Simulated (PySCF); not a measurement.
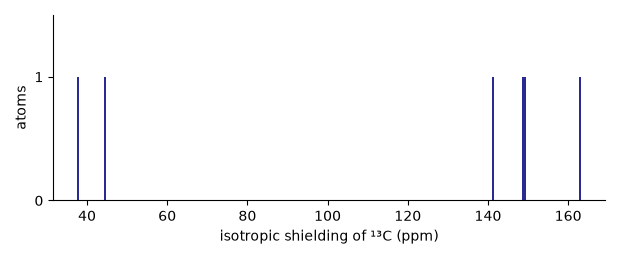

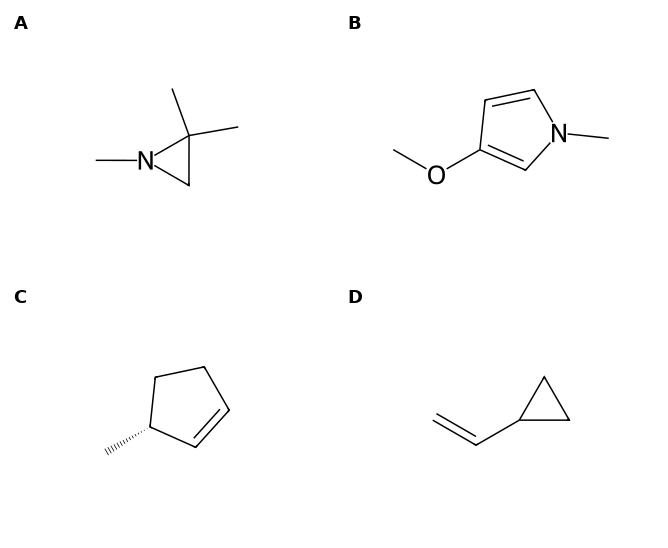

The sticks are computed shieldings of one of the molecules, for one fixed geometry (PBE0-D3(BJ)/def2-SVP) with near-equal lines merged to their mean. Low shielding means a high chemical shift. Method: GIAO PBE0/pcSseg-1 NMR shielding, non-relativistic, IEF-PCM tetrahydrofuran (PySCF 2.14.0).

Question: Match the spectrum to a structure.

Answer: C, `C[C@H]1C=CCC1`. Its 6 C atoms give lines at 37.8, 44.6, 141.3, 148.6, 149.2, 162.9 ppm.

Timing: 4 timed runs behind this (PBE0/pcSseg-1 NMR shielding; inputs of 13 to 17 atoms) needed 24 to 68 s of wall time each, on one thread (processor not recorded).
